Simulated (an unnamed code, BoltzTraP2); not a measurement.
# SiPbN2 (invented, chalcopyrite type): band edges, effective masses and transport, part 2 of 5

Aim: where do the bands of SiPbN2 (invented, chalcopyrite type) have their extrema, how heavy are electrons and holes, and what Seebeck coefficient follows?

unnamed code; DFT LDA, scalar-relativistic, plane waves, PAW.

So far. Step 2 (A first look on a coarse mesh): The cell starts compressed (28.0 GPa), and the mesh shows no gap.

### Step 3. Rough relaxation

The start is far from rest, so a rough relaxation on the coarse mesh comes first.

The input, input.yaml:

```yaml
crystal:
  lattice:
    - [-2.33827, 2.33827, 4.67654]
    - [2.33827, -2.33827, 4.67654]
    - [2.33827, 2.33827, -4.67654]
  atoms:
    - { symbol: Pb, position: [0.0, 0.0, 0.0] }
    - { symbol: Pb, position: [0.75, 0.25, 0.5] }
    - { symbol: Si, position: [0.5, 0.5, 0.0] }
    - { symbol: Si, position: [0.25, 0.75, 0.5] }
    - { symbol: "N", position: [0.375, 0.875, 0.0] }
    - { symbol: "N", position: [0.875, 0.375, 0.0] }
    - { symbol: "N", position: [0.125, 0.125, 0.5] }
    - { symbol: "N", position: [0.625, 0.625, 0.5] }
kpoints:
  mp_grid: { grid: [6, 6, 6] }
hamiltonian:
  xc: lda
scf:
  occupations: { method: gaussian, width: 0.1 }
output:
  forces: true
  stress: true
  eigenvalues: true
relax:
  adjacent_minimum: "off"
  f_tol: 0.05
  max_steps: 80
  cell: { stress_tol: 0.5 }
```

The run is started by

```bash
> dft run input.yaml --threads 4 --pin off --max-ram 9216MiB --backend cpu --events-out ev --progress --plain --runs-dir out
```

Numbers of over 12 decimals in the logs are rounded to 6 here.

The program printed:

```text
[...]
Crystal: 8 atoms, lattice volume = 102.276 Å³
Basis set: ecut = 420 eV, 1999 PW (Γ)
Bands: 36, of which v1, the nominal top of the filled ones, is band 28 counted from 1 (27 counted from 0)
Symmetry: 8 space group operations
[...]
k-points: 30 of 216 (time reversal used)
[...]
SCF iter   1: F=—  HF=-25909.184284 eV  |F-HF|=—  |Δ(HF+E_count)|=         —  Δρ=1.44e-2  dr2=2.04e-1  ethr=1.77e-3  ⟨swp⟩=9.1  Hψ=6384  notcnv=0
[...]
SCF iter   7: F=-25909.125684 eV  HF=-25909.125684 eV  |F-HF|=5.34e-9  |Δ(HF+E_count)|=   2.61e-7  Δρ=7.02e-6  dr2=5.93e-8  ethr=1.79e-10  ⟨swp⟩=14.3  Hψ=6775  notcnv=0
SCF 1 converged in 7 iterations: F = -25909.125684 eV  dr2 = 5.93e-8
[...]
relax step   1: F+E_penalty+E_count = -25909.12568398 eV  Δ(F+E_penalty+E_count) = +0.000e0 eV  max|allowed force component| = 6.086e0 eV/Å  Δτ_max = 0.0000 Å  P = +28.004 GPa  Ω = 102.276 Å³  (7 SCF iters, dr2 threshold 1.00e-7 eV, accepted)
Crystal: 8 atoms, lattice volume = 114.169 Å³
Basis set: ecut = 420 eV, 2221 PW (Γ)
[...]
iter 1 solved again at ethr=1.10e-3 eV; its pass at ethr=3.10e-3 eV (dr2=6.14e-1 eV) is discarded
[...]
SCF iter   7: F=-25914.149479 eV  HF=-25914.149479 eV  |F-HF|=2.34e-7  |Δ(HF+E_count)|=   8.32e-8  Δρ=2.35e-5  dr2=5.63e-7  ethr=1.43e-9  ⟨swp⟩=10.0  Hψ=5899  notcnv=0
SCF 2 converged in 7 iterations: F = -25914.149479 eV  dr2 = 5.63e-7
[...]
relax step   2: F+E_penalty+E_count = -25914.14947884 eV  Δ(F+E_penalty+E_count) = -5.024e0 eV  max|allowed force component| = 4.643e0 eV/Å  Δτ_max = 0.1950 Å  P = -1.433 GPa  Ω = 114.169 Å³  energy of the carried Pulay correction = -3.136e-2 eV  (7 SCF iters, dr2 threshold 8.00e-7 eV, accepted)
Crystal: 8 atoms, lattice volume = 113.425 Å³
Basis set: ecut = 420 eV, 2197 PW (Γ)
[...]
SCF iter   7: F=-25917.641450 eV  HF=-25917.641450 eV  |F-HF|=2.35e-8  |Δ(HF+E_count)|=   3.76e-7  Δρ=1.55e-5  dr2=2.44e-7  ethr=1.43e-9  ⟨swp⟩=11.1  Hψ=5831  notcnv=0
SCF 3 converged in 7 iterations: F = -25917.641450 eV  dr2 = 2.44e-7
[...]
relax step   3: F+E_penalty+E_count = -25917.64145006 eV  Δ(F+E_penalty+E_count) = -3.492e0 eV  max|allowed force component| = 3.188e0 eV/Å  Δτ_max = 0.1952 Å  P = -7.013 GPa  Ω = 113.425 Å³  energy of the carried Pulay correction = -2.950e-2 eV  (7 SCF iters, dr2 threshold 8.00e-7 eV, accepted)
[... from here on, the SCF cycles and remarks between the steps are left out ...]
relax step   4: F+E_penalty+E_count = -25919.91128665 eV  Δ(F+E_penalty+E_count) = -2.270e0 eV  max|allowed force component| = 8.298e-1 eV/Å  Δτ_max = 0.1943 Å  P = -4.129 GPa  Ω = 109.098 Å³  energy of the carried Pulay correction = -1.842e-2 eV  (6 SCF iters, dr2 threshold 8.00e-7 eV, accepted)
relax step   5: F+E_penalty+E_count = -25920.43133021 eV  Δ(F+E_penalty+E_count) = -5.200e-1 eV  max|allowed force component| = 4.281e-1 eV/Å  Δτ_max = 0.0286 Å  P = -2.761 GPa  Ω = 108.115 Å³  energy of the carried Pulay correction = -1.584e-2 eV  (6 SCF iters, dr2 threshold 8.00e-7 eV, accepted)
relax step   6: F+E_penalty+E_count = -25920.68862436 eV  Δ(F+E_penalty+E_count) = -2.573e-1 eV  max|allowed force component| = 1.136e-1 eV/Å  Δτ_max = 0.0186 Å  P = -0.913 GPa  Ω = 106.720 Å³  energy of the carried Pulay correction = -1.214e-2 eV  (6 SCF iters, dr2 threshold 8.00e-7 eV, accepted)
relax step   7: F+E_penalty+E_count = -25920.78621601 eV  Δ(F+E_penalty+E_count) = -9.759e-2 eV  max|allowed force component| = 1.130e-2 eV/Å  Δτ_max = 0.0009 Å  P = -0.535 GPa  Ω = 105.749 Å³  energy of the carried Pulay correction = -9.527e-3 eV  (6 SCF iters, dr2 threshold 8.00e-7 eV, accepted)
relax step   8: F+E_penalty+E_count = -25920.79856203 eV  Δ(F+E_penalty+E_count) = -1.235e-2 eV  max|allowed force component| = 2.133e-2 eV/Å  Δτ_max = 0.0024 Å  P = +0.581 GPa  Ω = 104.499 Å³  energy of the carried Pulay correction = -6.134e-3 eV  (6 SCF iters, dr2 threshold 8.00e-7 eV, accepted)
relax step   9: F+E_penalty+E_count = -25920.79700670 eV  Δ(F+E_penalty+E_count) = +1.555e-3 eV  max|allowed force component| = 7.055e-3 eV/Å  Δτ_max = 0.0002 Å  P = -0.619 GPa  Ω = 105.246 Å³  energy of the carried Pulay correction = -8.167e-3 eV  (6 SCF iters, dr2 threshold 8.00e-7 eV, accepted)
relax step  10: F+E_penalty+E_count = -25920.79865643 eV  Δ(F+E_penalty+E_count) = -1.650e-3 eV  max|allowed force component| = 3.132e-3 eV/Å  Δτ_max = 0.0007 Å  P = +0.072 GPa  Ω = 104.902 Å³  energy of the carried Pulay correction = -7.233e-3 eV  (6 SCF iters, dr2 threshold 8.00e-7 eV, accepted)
relax step  11: F+E_penalty+E_count = -25920.95372044 eV  Δ(F+E_penalty+E_count) = -1.551e-1 eV  max|allowed force component| = 2.084e-2 eV/Å  Δτ_max = 0.0000 Å  P = +1.596 GPa  Ω = 104.902 Å³  stress off target by 2.42e0 GPa  SCF on the basis re-selected at this cell (its energy is not comparable with the rows above)  (6 SCF iters)
relax step  12: F+E_penalty+E_count = -25920.98060060 eV  Δ(F+E_penalty+E_count) = -2.688e-2 eV  max|allowed force component| = 4.730e-3 eV/Å  Δτ_max = 0.0032 Å  P = +0.393 GPa  Ω = 105.231 Å³  energy of the carried Pulay correction = -7.817e-4 eV  (6 SCF iters, dr2 threshold 8.00e-7 eV, accepted)
relax step  13: F+E_penalty+E_count = -25920.98326316 eV  Δ(F+E_penalty+E_count) = -2.663e-3 eV  max|allowed force component| = 2.158e-2 eV/Å  Δτ_max = 0.0020 Å  P = -0.065 GPa  Ω = 105.245 Å³  energy of the carried Pulay correction = -7.621e-4 eV  (6 SCF iters, dr2 threshold 8.00e-7 eV, accepted)
[...]
SCF iter   6: F=-25920.986842 eV  HF=-25920.986842 eV  |F-HF|=1.46e-11  |Δ(HF+E_count)|=  1.09e-11  Δρ=1.73e-8  dr2=3.49e-13  ethr=1.00e-12  ⟨swp⟩=3.0  Hψ=3100  notcnv=0
SCF 14 converged in 6 iterations: F = -25920.986842 eV  dr2 = 3.49e-13
relax step  14: F+E_penalty+E_count = -25920.98684188 eV  Δ(F+E_penalty+E_count) = -3.579e-3 eV  max|allowed force component| = 2.110e-2 eV/Å  Δτ_max = 0.0000 Å  P = -0.028 GPa  Ω = 105.245 Å³  stress off target by 1.65e-1 GPa  SCF on the basis re-selected at this cell (its energy is not comparable with the rows above)  (6 SCF iters)
[...]
SCF converged after 6 iterations
Free energy (F): -25920.986842 eV
[...]
Internal energy: -25920.986696 eV  (E = F + TS)
E sigma→0 (E₀):  -25920.986769 eV
Entropy (-TS):   -0.000146 eV (-0.018 meV/atom)
Fermi energy:    11.061997 eV
[...]
--- Forces (eV/Å), atoms counted from 1 ---
  atom   1  Pb     0.00000000     0.00000000    -0.00000000
  atom   2  Pb     0.00000000     0.00000000    -0.00000000
  atom   3  Si     0.00000000     0.00000000    -0.00000000
  atom   4  Si     0.00000000     0.00000000    -0.00000000
  atom   5  N     -0.02109562     0.00000000     0.00000000
  atom   6  N      0.02109562     0.00000000    -0.00000000
  atom   7  N     -0.00000000     0.02109562     0.00000000
  atom   8  N     -0.00000000    -0.02109562     0.00000000
  max |Σ_I F_I| component: 7.46e-17 eV/Å
--- Stress (GPa, compression-positive) ---
        0.040466      -0.000000      -0.000000
       -0.000000       0.040466       0.000000
       -0.000000       0.000000      -0.165333
  P = ⅓ Tr σ = -0.0281 GPa (-0.281 kbar)
--- Band table (eV; the first three rows and the last of 30) ---
  k-point 0: bands = [... 24 lower, 8.8526, 8.8526, 9.0963, 10.0484, 11.1818, 14.0461, 14.0461, 16.1436, ... 4 higher]
  k-point 1: bands = [... 24 lower, 8.3725, 8.8855, 9.7863, 10.4731, 11.6777, 13.9824, 13.9875, 15.7325, ... 4 higher]
  k-point 2: bands = [... 24 lower, 8.5055, 8.9344, 10.3998, 10.4175, 12.3521, 13.9603, 14.8325, 14.9287, ... 4 higher]
  k-point 29: bands = [... 24 lower, 9.5368, 9.5368, 10.2771, 10.2771, 13.0975, 13.0975, 13.7031, 13.7031, ... 4 higher]
--- Relaxed structure (12 steps of the walk, 12 accepted, 2 SCFs on fresh bases) ---
  F+E_penalty+E_count = -25920.98684188 eV   max|allowed force component| = 2.110e-2 eV/Å   (the final SCF, on the basis selected at the relaxed cell)
  cell:  # Å, volume = 105.2453 Å³
    - [-2.676372, 2.676372, 3.673245]
    - [2.676372, -2.676372, 3.673245]
    - [2.676372, 2.676372, -3.673245]
  atoms:
    - { symbol: Pb, position: [-7.418833051686998e-19, -7.418833051686912e-19, -1.4837666103373922e-18] }
    - { symbol: Pb, position: [0.750000, 0.25, 0.500000] }
    - { symbol: Si, position: [0.500000, 0.500000, -1.4837666103373993e-18] }
    - { symbol: Si, position: [0.25, 0.750000, 0.500000] }
    - { symbol: N, position: [0.375000, 0.740125, -0.134875] }
    - { symbol: N, position: [0.875000, 0.509875, 0.134875] }
    - { symbol: N, position: [0.259875, 0.125000, 0.634875] }
    - { symbol: N, position: [0.490125, 0.625, 0.365125] }
```

It took 19 s on 4 threads of AMD EPYC 9R45, shared host; peak memory 0.53 GiB; 62 s of CPU time.

Relaxation path:

| step | energy less that of the first step (eV) | largest force component (eV/Å) | pressure (GPa) | volume (Å³) |
| --- | --- | --- | --- | --- |
| 1 | 0.0000 | 6.0863 | 28.00 | 102.28 |
| 2 | -5.0238 | 4.6433 | -1.43 | 114.17 |
| 3 | -8.5158 | 3.1881 | -7.01 | 113.43 |
| 4 | -10.7856 | 0.8298 | -4.13 | 109.10 |
| 5 | -11.3056 | 0.4281 | -2.76 | 108.11 |
| 6 | -11.5629 | 0.1136 | -0.91 | 106.72 |
| 7 | -11.6605 | 0.0113 | -0.53 | 105.75 |
| 8 | -11.6729 | 0.0213 | 0.58 | 104.50 |
| 9 | -11.6713 | 0.0071 | -0.62 | 105.25 |
| 10 | -11.6730 | 0.0031 | 0.07 | 104.90 |
| 11* | -11.8280 | 0.0208 | 1.60 | 104.90 |
| 12 | -11.8549 | 0.0047 | 0.39 | 105.23 |
| 13 | -11.8576 | 0.0216 | -0.07 | 105.25 |
| 14* | -11.8612 | 0.0211 | -0.03 | 105.25 |

Relaxation steps marked * repeat the geometry before them on a plane-wave basis chosen anew for their cell, so energy and pressure can jump there.

The run keeps the 8 symmetry operations that it works with, so distortions that break them were not tested.

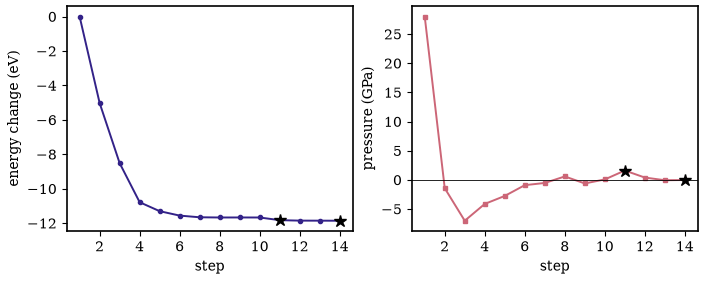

Energy and pressure along the relaxation. Stars mark steps on a basis chosen anew.

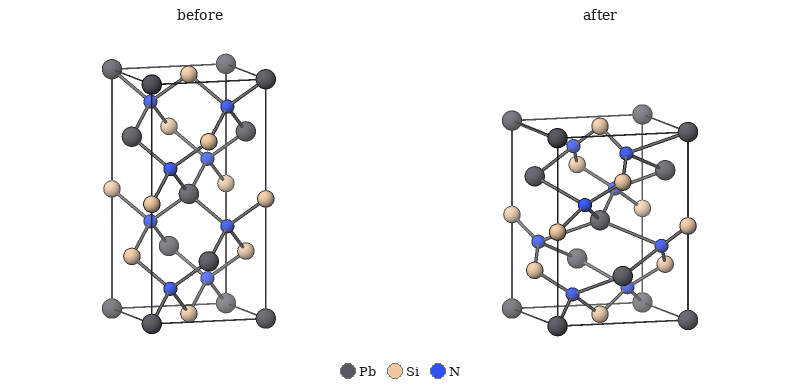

The structure before and after the relaxation, drawn at the same scale. Bonds to atoms that aren't drawn are left out.

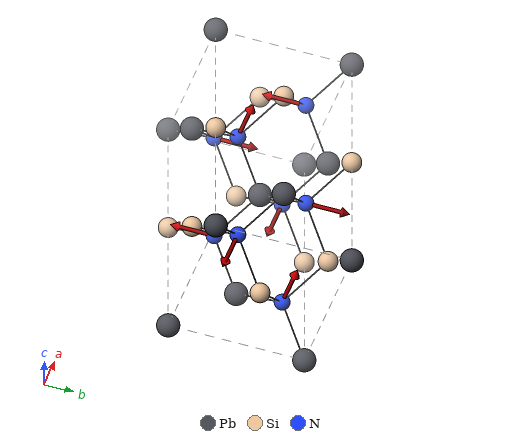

Displacements in the relaxation, exaggerated, measured against the changing cell; the longest in the cell stands for 0.72 Å. Bonds to atoms that aren't drawn are left out. Some periodic images of atoms are drawn too.

| cell as run | before | after | change |
| --- | --- | --- | --- |
| a (Å) | 5.728 | 5.274 | -7.9 % |
| b (Å) | 5.728 | 5.274 | -7.9 % |
| c (Å) | 5.728 | 5.274 | -7.9 % |
| α (°) | 131.81 | 119.01 | -9.7 % |
| β (°) | 131.81 | 119.01 | -9.7 % |
| γ (°) | 70.53 | 91.72 | +30.0 % |
| volume (Å³/atom) | 12.78 | 13.16 | +2.9 % |

The atoms that moved most (Å, as changes of fractional coordinates times the final cell):

| atom | dx | dy | dz | length |
| --- | --- | --- | --- | --- |
| N7 | 0.000 | 0.722 | 0.000 | 0.722 |
| N5 | -0.722 | 0.000 | 0.000 | 0.722 |
| N6 | 0.722 | 0.000 | 0.000 | 0.722 |
| N8 | 0.000 | -0.722 | 0.000 | 0.722 |

The relaxed structure:

```
Pb Si N
1.0
    -2.67637    2.67637    3.67324
     2.67637   -2.67637    3.67324
     2.67637    2.67637   -3.67324
Pb Si N
2 2 4
Cartesian
  0.0000 0.0000 0.0000
  0.0000 2.6764 1.8366
  0.0000 0.0000 3.6732
  2.6764 0.0000 1.8366
  0.6162 -1.3382 4.5916
  -0.6162 1.3382 4.5916
  1.3382 2.0601 -0.9183
  1.3382 0.6162 2.7549
```

Numbers from this step:

```yaml
free_energy: -25920.9868 eV
energy_at_zero_smearing: -25920.9868 eV
pressure: -0.02813 GPa
energy_per_atom: -3240.1233 eV
volume_per_atom: 13.16 Å³
vbm_k: 0.3333, -0.3333, 0.3333
cbm_k: 0, 0, 0
gap_on_the_ground_state_mesh: 0.2868 eV
direct_gap_on_the_ground_state_mesh: 1.085 eV
```

The relaxation ends with a largest force component of 0.021 eV/Å and a pressure of -0.03 GPa.

(Continued in part 3 of 5.)

[Launcher and loader lines and one remark on files are left out of these logs.]

[Logs are printed without paths, hosts, clocks, repeated set-up lines and the standing remarks that a program may print on its own settings, such as how far it seeks lower states.]

[Hosts, paths, dates, database ids (printed as entryN), source tags and the programs' standing remarks are cut or masked in the printed files.]
